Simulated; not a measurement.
# C2H4ClN: shift of H8 from C3 to N2, part 2 of 2

How high is the barrier for the shift of H8 from C3 to N2? Relax the two ends, then run a nudged elastic band between them. SMILES of the start: CN=CCl.

RKS CAM-B3LYP/def2-SVP. Earlier steps stand in the parts before.

## 5. The band, image by image

The run ended unconverged after 60 band iterations. The table shows its last band, which is no minimum-energy path. Images 0 and 6 are the ends. Energies count from image 0; the path length is the program's own measure over all atoms.

| image | path (Å) | energy (eV) | H8–C3 (Å) | H8–N2 (Å) | band force (eV/Å) |
| --- | --- | --- | --- | --- | --- |
| 0 | 0.000 | 0.0000 | 1.10 | 2.09 | - |
| 1 | 2.982 | 0.0802 | 1.10 | 2.10 | 0.156 |
| 2 | 5.940 | 0.8277 | 1.12 | 2.02 | 0.563 |
| 3 | 8.837 | 0.7279 | 2.75 | 2.55 | 0.180 |
| 4 | 11.758 | 1.4521 | 2.13 | 1.10 | 1.340 |
| 5 | 14.538 | 1.2374 | 1.97 | 1.01 | 0.742 |
| 6 | 17.153 | 1.1199 | 2.04 | 1.03 | - |

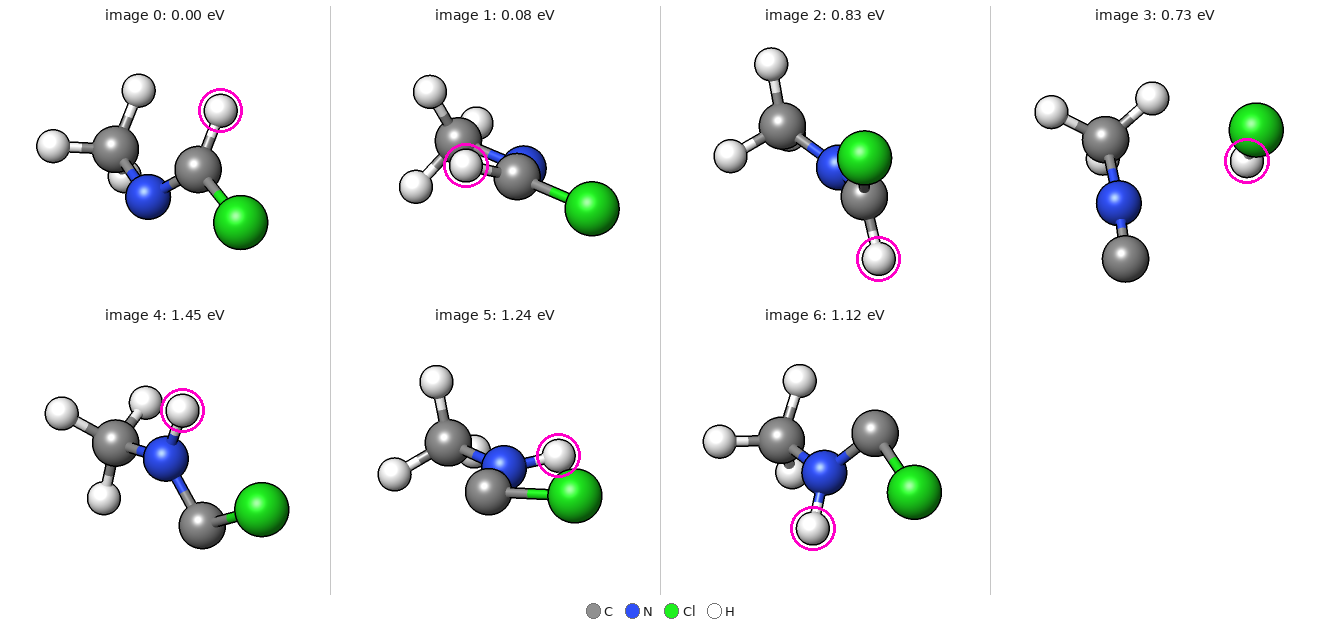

The images of the last band, seen from a free direction. Ringed: H8. Sticks join atoms closer than a bonding distance in each image.

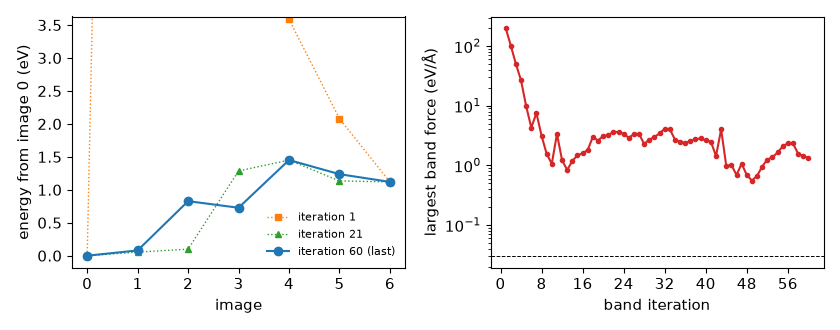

Left: energy of each image for early iterations and the last one (lines only join the points; early values far above the last band run off the scale). Right: the largest band force by iteration, with the threshold dashed.

The top of the band by iteration:

| iteration | highest image above image 0 (eV) | largest band force (eV/Å) |
| --- | --- | --- |
| 1 | 36.0364 | 201.871 |
| 6 | 3.5654 | 4.314 |
| 11 | 1.6374 | 3.366 |
| 16 | 1.2438 | 1.587 |
| 21 | 1.4508 | 3.204 |
| 26 | 1.7115 | 3.343 |
| 31 | 3.9738 | 3.439 |
| 36 | 3.5981 | 2.380 |
| 41 | 2.9850 | 2.501 |
| 46 | 1.1209 | 0.691 |
| 51 | 1.4296 | 0.956 |
| 56 | 2.0135 | 2.350 |
| 60 | 1.4521 | 1.340 |

The band as a trajectory file:

```xyz
8
image=0 dE=0.0000
C     0.026    1.060    0.248
N     0.356   -0.311    0.549
C     0.017   -1.202   -0.253
Cl    0.372   -2.879    0.027
H    -0.518    1.195   -0.705
H    -0.585    1.473    1.065
H     0.951    1.656    0.214
H    -0.527   -1.049   -1.201
8
image=1 dE=0.0802
C    -0.252    1.055    0.145
N    -0.602   -0.352    0.197
C     0.246   -1.189   -0.163
Cl   -0.078   -2.899   -0.145
H    -1.156    1.668    0.253
H     0.421    1.312    0.979
H     0.246    1.337   -0.797
H     1.266   -0.989   -0.524
8
image=2 dE=0.8277
C    -0.158    1.137   -0.128
N    -0.375   -0.219    0.182
C    -0.019   -1.384    0.205
Cl    0.814   -2.291   -1.084
H    -0.857    1.767    0.441
H     0.819    1.323    0.305
H    -0.134    1.538   -1.161
H     0.002   -1.928    1.184
8
image=3 dE=0.7279
C     0.012    1.093    0.077
N     0.556   -0.038    0.733
C     1.037   -0.901    1.356
Cl   -0.341   -2.537   -1.457
H    -0.500    1.731    0.808
H     0.813    1.667   -0.405
H    -0.702    0.758   -0.686
H    -0.782   -1.831   -0.483
8
image=4 dE=1.4521
C     0.060    1.026    0.106
N     0.103   -0.410   -0.168
C    -0.122   -1.269    0.829
Cl   -0.133   -2.827   -0.088
H     0.132    1.143    1.197
H     0.839    1.625   -0.400
H    -0.876    1.398   -0.313
H     0.088   -0.743   -1.219
8
image=5 dE=1.2374
C    -0.005    1.030    0.118
N    -0.086   -0.426    0.047
C     0.913   -1.238   -0.041
Cl    0.282   -2.831   -0.447
H    -0.910    1.384    0.627
H     0.869    1.386    0.669
H     0.035    1.431   -0.904
H    -1.007   -0.793   -0.126
8
image=6 dE=1.1199
C    -0.063    1.024    0.080
N     0.118   -0.416    0.096
C    -0.326   -1.182   -0.864
Cl    0.087   -2.851   -0.479
H    -0.603    1.286   -0.837
H    -0.646    1.351    0.954
H     0.911    1.536    0.090
H     0.614   -0.807    0.904
```

## 6. The band again, with other settings

crystal.atoms is end A as relaxed above, and neb.final_atoms is end B, turned to lie on A. With 5 inner images the band has 7 in all.

Contents of input.yaml:

```yaml
crystal:
  periodic: [false, false, false]
  atoms:
    - { symbol: C, position_ang: [0.026453, 1.059794, 0.248356] }
    - { symbol: "N", position_ang: [0.356076, -0.310575, 0.548761] }
    - { symbol: C, position_ang: [0.016957, -1.201778, -0.253129] }
    - { symbol: Cl, position_ang: [0.371604, -2.879411, 0.026965] }
    - { symbol: H, position_ang: [-0.518164, 1.19532, -0.705464] }
    - { symbol: H, position_ang: [-0.584684, 1.472731, 1.065329] }
    - { symbol: H, position_ang: [0.951185, 1.655754, 0.214451] }
    - { symbol: H, position_ang: [-0.527227, -1.048935, -1.201069] }
basis:
  gaussian: { orbitals: def2-SVP }
hamiltonian:
  xc: cam_b3lyp
neb:
  order_check: false
  images: 5
  f_tol: 0.03
  max_iterations: 60
  initial_path: linear
  final_atoms:
    - { symbol: C, position_ang: [-0.06293562, 1.02415684, 0.07980059] }
    - { symbol: "N", position_ang: [0.11789303, -0.41597497, 0.09633694] }
    - { symbol: C, position_ang: [-0.32600057, -1.18151525, -0.86427947] }
    - { symbol: Cl, position_ang: [0.08693333, -2.85050943, -0.47920225] }
    - { symbol: H, position_ang: [-0.60290568, 1.28636296, -0.83705659] }
    - { symbol: H, position_ang: [-0.64587683, 1.35080893, 0.95393766] }
    - { symbol: H, position_ang: [0.91081175, 1.53633562, 0.09027568] }
    - { symbol: H, position_ang: [0.61428058, -0.8067647, 0.90438745] }
```

On the command line:

```
$ dft run input.yaml --threads 2 --pin off --max-ram 3072MiB --backend cpu --events-out ev --progress --plain --runs-dir out
```

The log of the run, cut to the lines that bear on the results:

```text
Warning: RAYON_NUM_THREADS=2 ignored (pool sized by the plan → 2); use --threads N
[...]
Functional definition: CAM-B3LYP
[...]
885 factors; integrals over basis functions are off by at most 3.1e-4 eV
266 factors; integrals over basis functions are off by at most 6.1e-7 eV
[...]
mean field -16142.87280421 eV, -593.2396335226 hartree, gradient 8.7e-5 eV, S^2 0.000000; 0 other end points of the search recorded, 0 dependent functions left out
[...]
Atom 4 at    -0.947723     1.099964    -0.492959 Å, force    -0.000196    -0.000098    -0.000302 eV/Å
Atom 5 at    -0.384971     1.290690     1.194864 Å, force    -0.000103    -0.000554    -0.000478 eV/Å
Atom 6 at     0.727023     1.702188    -0.121573 Å, force     0.000270    -0.000320    -0.000375 eV/Å
Atom 7 at     0.393120    -0.623631    -0.989641 Å, force     0.000646     0.000325    -0.002135 eV/Å
Dipole moment:     0.095845     0.604218    -0.086044 e Å
this run last wrote the band of iteration 19 to <dir>
```

Wall time 64 s (2 threads of AMD EPYC 9R45 (Zen 5), shared host); peak memory 0.19 GiB.

## 7. What the band shows

The 5 inner images lie between the fixed ends 0 and 6. Energy is taken from image 0, and the path length is the program's own coordinate along the band.

| image | path (Å) | energy (eV) | H8–C3 (Å) | H8–N2 (Å) | band force (eV/Å) |
| --- | --- | --- | --- | --- | --- |
| 0 | 0.000 | 0.0000 | 1.10 | 2.09 | - |
| 1 | 0.861 | 0.2453 | 1.09 | 2.01 | 0.012 |
| 2* | 1.723 | 3.7148 | 1.28 | 1.28 | 0.002 |
| 3 | 2.349 | 1.9945 | 1.84 | 1.02 | 0.005 |
| 4 | 2.974 | 1.1845 | 2.04 | 1.03 | 0.008 |
| 5 | 3.600 | 1.1556 | 2.04 | 1.03 | 0.003 |
| 6 | 4.226 | 1.1199 | 2.04 | 1.03 | - |

The star marks the climbing image.

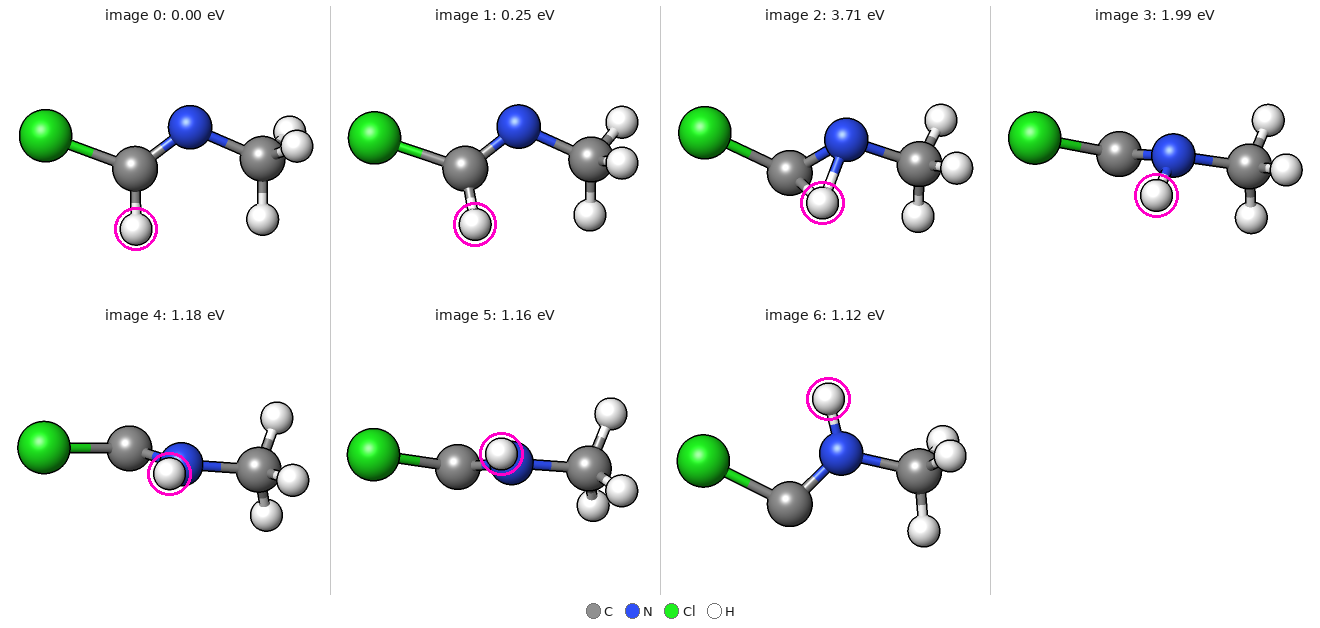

Snapshots along the band, viewed from a chosen angle. Ringed: H8. Sticks join atoms closer than a bonding distance in each image.

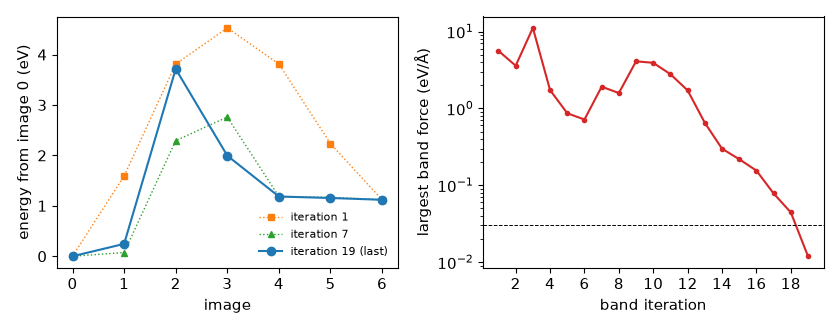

Left: energy of each image for early iterations and the last one (lines only join the points; early values far above the last band run off the scale). Right: the largest band force by iteration, with the threshold dashed.

## 8. Results

What follows sums up all 2 parts.

| quantity | value |
| --- | --- |
| end A | 7 moves, 0.298 eV lower |
| end B | 7 moves, 1.059 eV lower |
| first band: band | not converged after 60 iterations |
| first band: highest image of the last band | 1.45 eV above image 0 (no barrier of the system) |
| second band | top 3.715 eV above image 0, 19 iterations, 5 inner images |
| time, first and second band | 3.3 min and 64 s |

**Reading.** In the first band: the band did not converge, so no barrier can be quoted. Its largest force still stood at 1.34 eV/Å, against a threshold of 0.03. By distance, end A alone has C3–H8 and end B alone has N2–H8. As for the second band: a straight start path can drive atoms close together in the first iterations.
